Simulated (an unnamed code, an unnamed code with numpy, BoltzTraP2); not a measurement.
# Sr2TeS (invented, alpha-NaFeO2 type): electron mobility, acoustic against temperature, fitted and tested on a withheld row

System: Sr2TeS (invented, alpha-NaFeO2 type), 1 S, 1 Te and 2 Sr in the cell, space group R-3m. Cell as run: a = 7.650, b = 7.650, c = 7.650 Å, angles 33.2, 33.2, 33.2°, 4 atoms. From the study “What limits the mobility in Sr2TeS (invented, alpha-NaFeO2 type)”.

Method: DFT LDA, scalar-relativistic, plane waves, PAW (unnamed code). Settings shared by all rows: cutoff 420 eV. The relaxation-time mobilities include in-scattering, computed again from the inputs after a first pass without it. The continuum model cannot tell whether a carrier traps itself on a few atoms, as holes do in many halides and oxides. Two models stand side by side: the polaron model dresses the carrier and counts polar modes alone, while the relaxation-time model keeps the bare mass and adds acoustic and impurity scattering, so their mobilities need not agree. Hellwarth's formula also reads low where kT is well under the phonon energy, by about 3kT/2ħω. These are closed-form models on parabolic, isotropic bands, good for trends.

Models at n = N_ionised = 1e16 cm^-3; no intervalley or optical deformation scattering.

Computed values, one withheld:

| temperature (K) | electron mobility, acoustic (cm²/Vs) |
| --- | --- |
| 100 | 71600 |
| 150 | 39000 |
| 200 | 25300 |
| 300 | ? |
| 400 | 8950 |
| 500 | 6400 |
| 700 | 3870 |

Q: Fit the rows given and predict the electron mobility, acoustic at temperature = 300 K.

**Law.** Phonon-limited mobilities often follow a power of the temperature over a limited range, a straight line of ln μ against ln T. Only rows from 200 K up are used. In symbols, ln μ = c0 + c1 ln T, with electron mobility, acoustic in cm²/Vs.

**Fit.** Least squares on 4 rows: the means are 6.01388 for ln T and 9.06577 for ln μ; the sums about the means are Sxx = 0.841449 and Sxy = -1.26134. So c1 = Sxy/Sxx = -1.499 and c0 = 9.06577 − c1 × 6.01388 = 18.081.

| temperature (K) | ln T | ln μ | computed | fit | computed − fit |
| --- | --- | --- | --- | --- | --- |
| 200 | 5.2983 | 10.1386 | 25300 | 25307.3 | -7.3 |
| 400 | 5.9915 | 9.0994 | 8950 | 8953.0 | -3.0 |
| 500 | 6.2146 | 8.7641 | 6400 | 6408.1 | -8.1 |
| 700 | 6.5511 | 8.2610 | 3870 | 3869.6 | 0.4 |

The exponent is c1 = -1.5, so μ goes as T^-1.5 over this range. This recovers the T^(−3/2) law that the deformation-potential formula has built in.

**Prediction.** At temperature = 300 K, ln T = 5.7038, the fit gives ln μ = 9.5310, so the law predicts 13780.4 cm²/Vs. The computed value is 13800 cm²/Vs, 19.6 above the prediction (0.1 % of it). The row lies between fitted rows, so this is an interpolation.

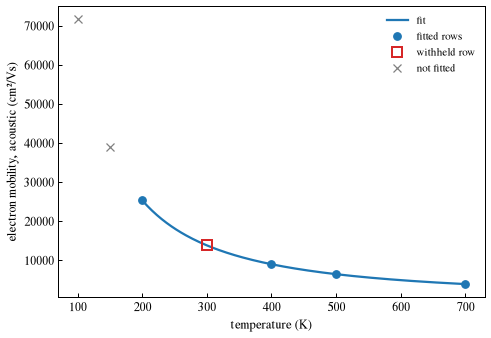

The rows, the fitted law and the withheld row.

Wall times in the study that this comes from, which may hold more runs than are used here (LDA, Sr2TeS, 4 atoms), all on 2 threads of Intel Xeon 6975P-C (Granite Rapids), shared host:

| program | run | k-mesh | cutoff | dense mesh | runs | wall time |
| --- | --- | --- | --- | --- | --- | --- |
| unnamed code | SCF | 6×6×6 | 420 eV | – | 1 | 1.8 s |
| unnamed code | cell relaxation | 6×6×6 | 420 eV | – | 1 | 8.9 s |
| unnamed code | cell relaxation | 9×9×9 | 420 eV | – | 2 | 19 to 24 s each |
| unnamed code | SCF, dense-mesh levels and bands, from a saved state | 9×9×9 | 420 eV | 18×18×18 | 1 | 25 s |
| unnamed code | SCF and states at listed k-points, from a saved state | 9×9×9 | 420 eV | – | 1 | 8.2 s |
| BoltzTraP2 | BoltzTraP2 interpolation and integration | – | – | 18×18×18 | 1 | 6.7 s |
| unnamed code | relaxation of atoms and states at listed k-points | 6×6×6 | 420 eV | – | 6 | 6 to 12 s each |
| unnamed code | DFPT phonons | 9×9×9 | 420 eV | – | 1 | 6.1 min |

[Hosts, paths, dates, database ids (printed as entryN), source tags and the programs' standing remarks are cut or masked in the printed files.]
